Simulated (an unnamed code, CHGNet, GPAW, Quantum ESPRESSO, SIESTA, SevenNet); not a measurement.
# Forces in V/W superlattice along [001] (64 atoms), program by program

One geometry of V/W superlattice along [001] (64 atoms) is solved by several programs and methods. How far do their forces lie from a plane-wave PBE run?

Results are calculated, not measured.

## 1. The structure

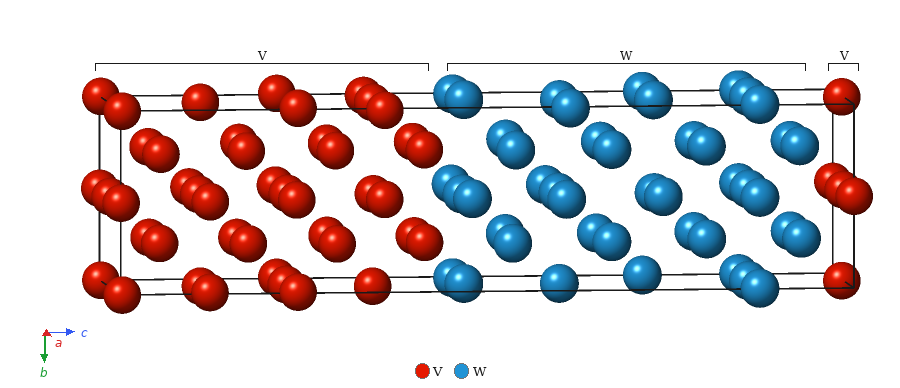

The cell (vanadium red, tungsten blue). Some periodic images of atoms are drawn too.

The cell holds 64 atoms (32 V and 32 W), with edges of 6.20, 6.20 and 24.79 Å. Recipe: bcc lattice with in-plane constant 3.0975 Å; 4 periods of V and 4 of W along [001], 2 x 2 in-plane cells; the two parts stretched along z by 0.9633 and 1.0374; not relaxed, displaced by a Gaussian of 0.02 Å. Then every atom was moved at random, 0.03 Å r.m.s. a Cartesian component. The density is 13.1 g/cm³.

## 2. The reference input

Quantum ESPRESSO 7.5: Kohn-Sham DFT, PBE, SSSP efficiency 1.3.0 pseudopotentials, plane waves. Its input, pw.in:

```
&control
  calculation = 'scf'
  pseudo_dir = './pseudo'
  outdir = './tmp'
  disk_io = 'none'
  tprnfor = .true.
  tstress = .true.
/
&system
  ibrav = 0
  nat = 64
  ntyp = 2
  ecutwfc = 45
  ecutrho = 360
  nosym = .true.
  occupations = 'smearing'
  smearing = 'fd'
  degauss = 0.003675
  nspin = 2
  starting_magnetization(1) = 0.5
/
&electrons
  conv_thr = 3.2e-07
  electron_maxstep = 100
  mixing_beta = 0.2
  mixing_mode = 'local-TF'
  diagonalization = 'david'
/
ATOMIC_SPECIES
V1 50.941 V.upf
W 183.840 W.upf
CELL_PARAMETERS angstrom
6.19500 0.00000 0.00000
0.00000 6.19500 0.00000
0.00000 0.00000 24.78867
ATOMIC_POSITIONS crystal
V1 0.00250 0.00087 0.00156
V1 0.50204 0.00047 0.99772
V1 0.99678 0.50117 0.00023
V1 0.99310 0.99244 0.12154
[... 58 atom lines left out ...]
W 0.23622 0.74839 0.93499
W 0.75795 0.74683 0.93534
K_POINTS gamma
```

```console
$ OMP_NUM_THREADS=1 mpirun -np 4 pw.x -in pw.in > output.txt
```

Run time: 17 min. Hardware: 4 MPI ranks of Arm Neoverse V2, shared host; peak memory 4 GiB.

It converged with an r.m.s. force component of 0.42 eV/Å and a pressure of 2.5 GPa.

## 3. What was run beside it

- CHGNet: machine-learned potential, published weights.
- SIESTA 5.4.2: numerical atomic orbitals, whose automatically made sets are far from complete, with PseudoDojo norm-conserving potentials that we converted to its format (checked against plane waves on the same files for H, C, O, Si, Ge and Ca alone); labels give functional, basis size, energy shift and mesh cutoff.
- SevenNet: machine-learned potential, published weights.

All use the same cell and atoms, and the electronic-structure runs the same k-mesh.

## 4. Side by side

Differences are against the reference: forces as r.m.s. over components, share as that over the reference's r.m.s. force, slope as the fitted ratio of a run's forces to the reference's.

```tsv
run	Δ force, r.m.s. (meV/Å)	share (%)	slope	Δ pressure (GPa)	cores	CPU time	memory (GiB)
reference	-	-	-	-	4	70 min	4.0
CHGNet 0.3.0 potential	214	50.7	0.702	1.15	1	-	-
CHGNet r2SCAN potential	245	58.0	0.487	-2.10	1	-	-
SIESTA PBE, DZP, shift 0.01 Ry, mesh 500 Ry	80.4	19.0	1.141	0.0946	4	-	-
SevenNet 0 potential	200	47.2	0.821	1.55	1	-	-
```

Runs without a result: GPAW PBE, LCAO dzp, h 0.2 Å (cut off at its time limit); SIESTA PBE, SZ, shift 0.01 Ry, mesh 500 Ry (cut off at its time limit); GPAW RPBE, LCAO dzp, h 0.2 Å (cut off at its time limit); GPAW PBE, LCAO szp(dzp), h 0.2 Å (cut off at its time limit); GPAW PBE, LCAO dzp, h 0.22 Å (cut off at its time limit); GPAW PBE, LCAO sz(dzp), h 0.2 Å (cut off at its time limit).

CPU time is summed over cores on shared hosts, so it is rough.

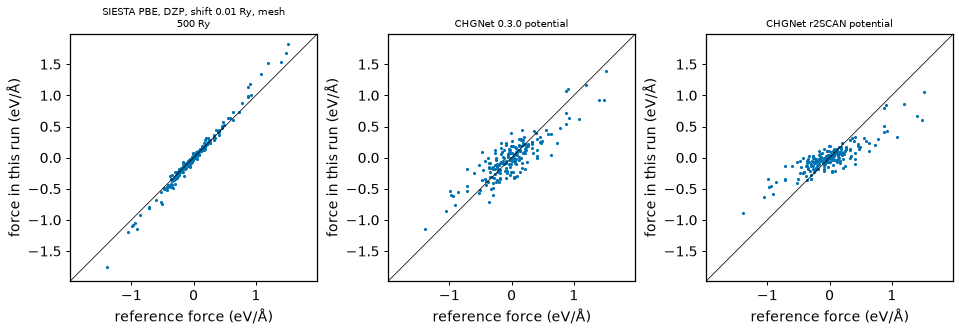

Force components against those of the reference; the line marks equality.

## 5. Findings

Forces lie from 19 % (SIESTA PBE, DZP, shift 0.01 Ry, mesh 500 Ry) to 58 % (CHGNet r2SCAN potential) of the reference's r.m.s. force of 0.42 eV/Å away from it. The PBE run in local orbitals differs by 19 % (SIESTA PBE, DZP, shift 0.01 Ry, mesh 500 Ry); basis, grid and potentials can all enter. Machine-learned potentials differ by 47 % (SevenNet 0 potential) to 58 % (CHGNet r2SCAN potential); they were trained on other programs' data, some at another functional. Among those trained on PBE data the slope goes as low as 0.70, with a correlation of 0.86, so directions differ as well as sizes. SIESTA PBE, DZP, shift 0.01 Ry, mesh 500 Ry stiffens the forces by a factor of 1.14 while following their directions (correlation 0.994); the difference isn't even, but is largest on one element.

Pressures at PBE, coarse settings apart, lie +0.09 GPa from the reference's.

**Limits.** The reference's pressure holds the uncorrected Pulay stress of its 45 Ry basis, so small pressure differences may be the reference's own error. Machine-learned potentials mimic data converged in k, so the reference's own k-point error enters their differences. The host structure and its lattice constant were typed by rule, without a check against the phase diagram. The electronic-structure runs sample only Γ, in a cell whose shortest periodic width is 6 Å, which is coarse for a cell with partly filled levels. Spin–orbit coupling is left out, which matters for the levels of the heavy elements. The reference's pressure of 2.5 GPa reflects the volume that the recipe set, positions that aren't this level's minimum and the coarse k-sampling. Where levels are smeared, the DFT runs use Fermi–Dirac occupations at 580 K (0.05 eV), and energies are free energies. The atoms were displaced at random, and shares hang on the size of the forces that this gives. The reference's cutoffs and mesh weren't converged further here.

[Logs are printed without paths, hosts, clocks, repeated set-up lines and the standing remarks that a program may print on its own settings, such as how far it seeks lower states.]

[Hosts, paths, dates, database ids (printed as entryN), source tags and the programs' standing remarks are cut or masked in the printed files.]

[Cells were taken only where this reference lay near another plane-wave run.]
